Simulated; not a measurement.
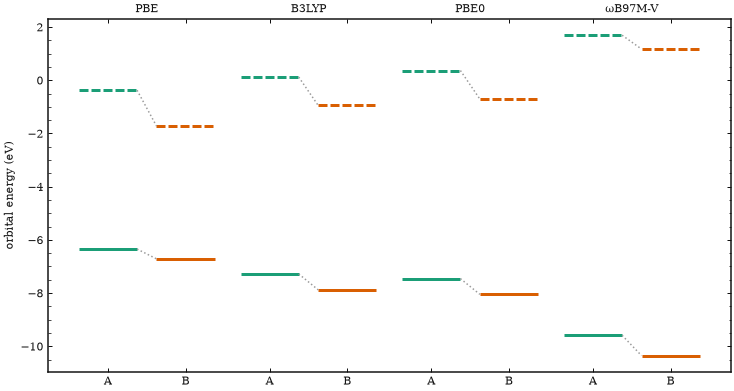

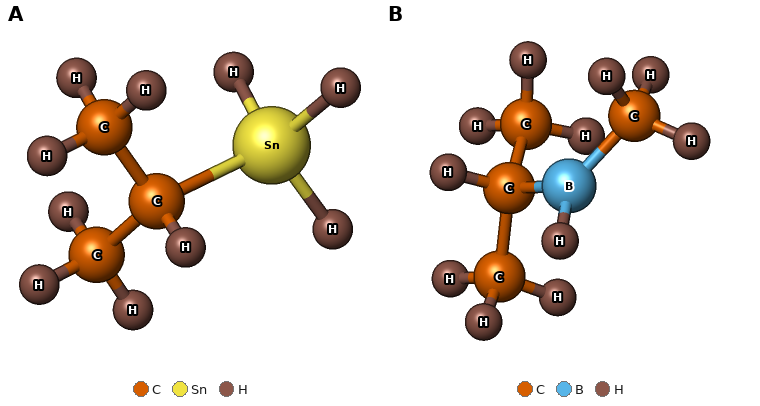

One change: A, C₃H₁₀Sn (SMILES C[CH](C)[SnH3]), becomes B, C₄H₁₁B (SMILES CBC(C)C). SnH₃ on C is replaced by CH₄B (bound through B). HOMO (solid) and LUMO (dashed) computed in def2-TZVPP at PBE0-D4/def2-TZVP geometries, both minima by their frequencies, gas phase. Empty levels above zero depend strongly on the basis.

What does the change do to HOMO and LUMO?

Answer. PBE: the HOMO falls by 0.37 eV, the LUMO falls by 1.35 eV, and the separation goes from 5.97 to 4.99 eV. B3LYP: the HOMO falls by 0.60 eV, the LUMO falls by 1.06 eV, and the separation goes from 7.40 to 6.93 eV. PBE0: the HOMO falls by 0.59 eV, the LUMO falls by 1.07 eV, and the separation goes from 7.82 to 7.34 eV. ωB97M-V: the HOMO falls by 0.76 eV, the LUMO falls by 0.52 eV, and the separation goes from 11.28 to 11.52 eV.

Do the functionals agree on the effect?

Answer. They agree on the direction for both levels; the HOMO shift lies between −0.76 and −0.37 eV and the LUMO shift between −1.35 and −0.52 eV, while the separations themselves differ by up to 6.5 eV between functionals.

Note: core potentials past krypton; spin-orbit coupling is left out, and with Sn it can shift these values; one conformer of each flexible molecule.
